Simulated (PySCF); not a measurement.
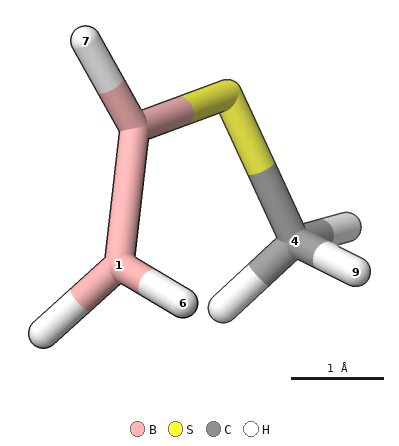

Fig. 1: The structure as given in the input (stick view, seen at a tilt; atoms are numbered from 1 in the order of the input). Bond lengths as drawn: B–B 1.63 Å, B–H 1.17 to 1.18 Å, B–S 1.76 Å, C–H 1.08 Å and C–S 1.83 Å.

# Run report: CH6B2S, property calculation

The run: property calculation of CH6B2S. Method and program: HF/ccECP-aug-cc-pVDZ, RHF, core potentials ccecp (PySCF 2.14.0).

The geometry comes from this level: GFN2-xTB.

### The input (run.py)
```python
from pyscf import gto

mol = gto.Mole()
mol.atom = '''
B     -0.581580     1.420890    -0.532570
B      0.914420     0.794100    -0.704680
S      1.407000    -0.780060    -0.078270
C     -0.091420    -1.423370     0.755950
H     -1.439580     1.226660    -1.311020
H     -0.890110     2.089910     0.382040
H      1.797560     1.331750    -1.264480
H     -0.922480    -1.425550     0.059250
H     -0.321390    -0.799520     1.612890
H      0.127570    -2.434820     1.080890
'''
mol.basis = 'ccecp-aug-cc-pvdz'
mol.max_memory = 1860
mol.ecp = {'B': 'ccecp', 'S': 'ccecp', 'C': 'ccecp', 'H': 'ccecp'}
mol.verbose = 3
mol.spin = 0
mol.charge = 0
mol.build()

hf = mol.RHF()
hf.conv_tol = 1e-10
hf.kernel()
if not hf.converged:
    hf = hf.newton().run(hf.mo_coeff, hf.mo_occ)

e_tot = hf.e_tot
print(f'total energy: {e_tot:.8f} hartree')
hf.analyze()
quad = hf.quad_moment()
```

Machine: 1 thread of Arm Neoverse V2, 24 GiB of memory available, shared host.

Launched with:
```bash
OMP_NUM_THREADS=1 python run.py
```

### Log
```
converged SCF energy = -24.3501133296064
total energy: -24.35011333 hartree
**** MO energy ****
MO #1   energy= -1.05116807280526  occ= 2
MO #2   energy= -0.889344521519148 occ= 2
MO #3   energy= -0.730418041691322 occ= 2
MO #4   energy= -0.628301065968102 occ= 2
MO #5   energy= -0.600393570484897 occ= 2
MO #6   energy= -0.598727912141156 occ= 2
MO #7   energy= -0.502685136087032 occ= 2
MO #8   energy= -0.497910872254985 occ= 2
MO #9   energy= -0.471585672663665 occ= 2
MO #10  energy= -0.40546000552909  occ= 2
MO #11  energy= -0.37439034855642  occ= 2
MO #12  energy= 0.0447928749796407 occ= 0
MO #13  energy= 0.0535440782965657 occ= 0
MO #14  energy= 0.0723307404850768 occ= 0
MO #15  energy= 0.0746886455532217 occ= 0
MO #16  energy= 0.0756983334412153 occ= 0
MO #17  energy= 0.0901299886575053 occ= 0
MO #18  energy= 0.0952551761726013 occ= 0
MO #19  energy= 0.106149795412507  occ= 0
MO #20  energy= 0.111588405653109  occ= 0
MO #21  energy= 0.126995334633579  occ= 0
MO #22  energy= 0.128041387035259  occ= 0
MO #23  energy= 0.135214650287488  occ= 0
MO #24  energy= 0.147201704951736  occ= 0
MO #25  energy= 0.161833936700823  occ= 0
MO #26  energy= 0.169263866152754  occ= 0
MO #27  energy= 0.181118608562744  occ= 0
MO #28  energy= 0.200960330171985  occ= 0
MO #29  energy= 0.215887494169848  occ= 0
MO #30  energy= 0.233044843329612  occ= 0
MO #31  energy= 0.259735535549813  occ= 0
MO #32  energy= 0.270601765582307  occ= 0
MO #33  energy= 0.299123700797955  occ= 0
MO #34  energy= 0.301961017749811  occ= 0
MO #35  energy= 0.330737283316801  occ= 0
MO #36  energy= 0.340228534227307  occ= 0
MO #37  energy= 0.344596863194512  occ= 0
MO #38  energy= 0.36509642691929   occ= 0
MO #39  energy= 0.375045441986137  occ= 0
MO #40  energy= 0.388254253800731  occ= 0
MO #41  energy= 0.389395335521068  occ= 0
MO #42  energy= 0.400266919659956  occ= 0
MO #43  energy= 0.408143177478976  occ= 0
MO #44  energy= 0.41586922848524   occ= 0
MO #45  energy= 0.423678748586968  occ= 0
MO #46  energy= 0.434912290484709  occ= 0
MO #47  energy= 0.439007910238894  occ= 0
MO #48  energy= 0.465804427788649  occ= 0
MO #49  energy= 0.486543062103456  occ= 0
MO #50  energy= 0.502543720436032  occ= 0
MO #51  energy= 0.5091660074286    occ= 0
MO #52  energy= 0.522936972814211  occ= 0
MO #53  energy= 0.55015516366512   occ= 0
MO #54  energy= 0.570705617936155  occ= 0
MO #55  energy= 0.592072021957344  occ= 0
MO #56  energy= 0.597733500307741  occ= 0
MO #57  energy= 0.602653451646341  occ= 0
MO #58  energy= 0.627314709288863  occ= 0
MO #59  energy= 0.639897761014957  occ= 0
MO #60  energy= 0.647448495282445  occ= 0
MO #61  energy= 0.653280965558441  occ= 0
MO #62  energy= 0.659436879863599  occ= 0
MO #63  energy= 0.689109463236385  occ= 0
MO #64  energy= 0.694043703849737  occ= 0
MO #65  energy= 0.706096248910085  occ= 0
MO #66  energy= 0.717702570603455  occ= 0
MO #67  energy= 0.739921560871798  occ= 0
MO #68  energy= 0.742499737034525  occ= 0
MO #69  energy= 0.770856987478251  occ= 0
MO #70  energy= 0.79420603657491   occ= 0
MO #71  energy= 0.822059117205439  occ= 0
MO #72  energy= 0.828179129636971  occ= 0
MO #73  energy= 0.837208177185485  occ= 0
MO #74  energy= 0.866999122480857  occ= 0
MO #75  energy= 0.874185376398462  occ= 0
MO #76  energy= 0.905044608550942  occ= 0
MO #77  energy= 0.90911085861364   occ= 0
MO #78  energy= 0.954550325593322  occ= 0
MO #79  energy= 0.972966710695809  occ= 0
MO #80  energy= 0.98255025099919   occ= 0
MO #81  energy= 1.00100337619746   occ= 0
MO #82  energy= 1.02614383262254   occ= 0
MO #83  energy= 1.05125576674895   occ= 0
MO #84  energy= 1.05839443158831   occ= 0
MO #85  energy= 1.08936481110583   occ= 0
MO #86  energy= 1.09613417807813   occ= 0
MO #87  energy= 1.12251696058929   occ= 0
MO #88  energy= 1.14383279356782   occ= 0
MO #89  energy= 1.19267953152778   occ= 0
MO #90  energy= 1.21552194013987   occ= 0
MO #91  energy= 1.22343231767819   occ= 0
MO #92  energy= 1.24739503545722   occ= 0
MO #93  energy= 1.29916384939911   occ= 0
MO #94  energy= 1.30696182172009   occ= 0
MO #95  energy= 1.32832556788787   occ= 0
MO #96  energy= 1.34012810405024   occ= 0
MO #97  energy= 1.3850776167235    occ= 0
MO #98  energy= 1.38777455123918   occ= 0
MO #99  energy= 1.48105555457808   occ= 0
MO #100 energy= 1.51961756303878   occ= 0
MO #101 energy= 1.52784952268764   occ= 0
MO #102 energy= 1.62017505190639   occ= 0
MO #103 energy= 1.69114770412585   occ= 0
MO #104 energy= 1.72435758664859   occ= 0
MO #105 energy= 1.7809508911397    occ= 0
MO #106 energy= 1.87570058985081   occ= 0
MO #107 energy= 1.91055438780215   occ= 0
MO #108 energy= 1.93870264080632   occ= 0
MO #109 energy= 1.98291249457622   occ= 0
MO #110 energy= 2.00662359492563   occ= 0
MO #111 energy= 2.01637366973772   occ= 0
MO #112 energy= 2.05093421091206   occ= 0
MO #113 energy= 2.08562399029788   occ= 0
MO #114 energy= 2.11660165251933   occ= 0
MO #115 energy= 2.15279949455911   occ= 0
MO #116 energy= 2.16996458123752   occ= 0
MO #117 energy= 2.17772262224197   occ= 0
MO #118 energy= 2.20488222117273   occ= 0
MO #119 energy= 2.24974735928629   occ= 0
MO #120 energy= 2.26510959811607   occ= 0
MO #121 energy= 2.3028638783734    occ= 0
MO #122 energy= 2.30843631942033   occ= 0
MO #123 energy= 2.32945035431283   occ= 0
MO #124 energy= 2.34670393955412   occ= 0
MO #125 energy= 2.42673596200825   occ= 0
MO #126 energy= 2.44454857119706   occ= 0
MO #127 energy= 2.55037012095292   occ= 0
MO #128 energy= 2.60832785387559   occ= 0
MO #129 energy= 2.62442314686124   occ= 0
MO #130 energy= 2.63346901517351   occ= 0
MO #131 energy= 2.7176227135844    occ= 0
MO #132 energy= 2.83771575671727   occ= 0
MO #133 energy= 2.9825509056468    occ= 0
MO #134 energy= 3.07335713761073   occ= 0
MO #135 energy= 3.10261423036705   occ= 0
MO #136 energy= 3.67479140272226   occ= 0
MO #137 energy= 4.49791358230109   occ= 0
MO #138 energy= 5.30236110126266   occ= 0
MO #139 energy= 7.98189260830461   occ= 0
MO #140 energy= 14.1518418077341   occ= 0
 ** Mulliken atomic charges  **
charge of    0B =     -0.00710
charge of    1B =     -0.12539
charge of    2S =      0.13800
charge of    3C =     -0.39839
charge of    4H =      0.00265
charge of    5H =      0.00269
charge of    6H =      0.01476
charge of    7H =      0.11938
charge of    8H =      0.12111
charge of    9H =      0.13228
Dipole moment(X, Y, Z, Debye): -1.33711, -0.30373,  0.61620
Traceless quadrupole moment (Debye*A):
```

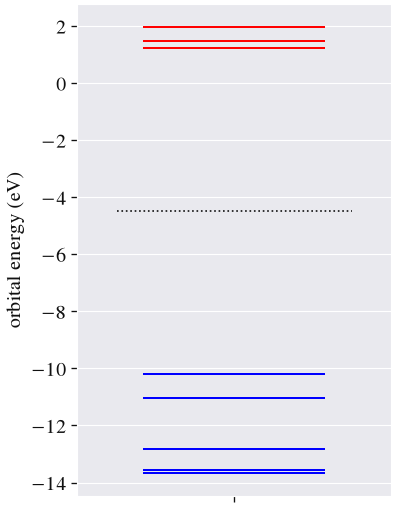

Fig. 2: Orbital energies near the frontier; the dotted line parts filled from empty levels, and levels within 0.02 eV of each other stand side by side. Highest filled −10.19 eV, lowest empty 1.22 eV, 11.41 eV apart.

### Summary

| quantity | value |
| --- | --- |
| outcome | converged |
| total energy | −24.350113 hartree |
| basis functions | 140 |
| HOMO | −10.19 eV |
| LUMO | 1.22 eV |
| dipole moment | 1.50 D |
| wall time | 13 s |
| peak memory | 0.48 GiB |
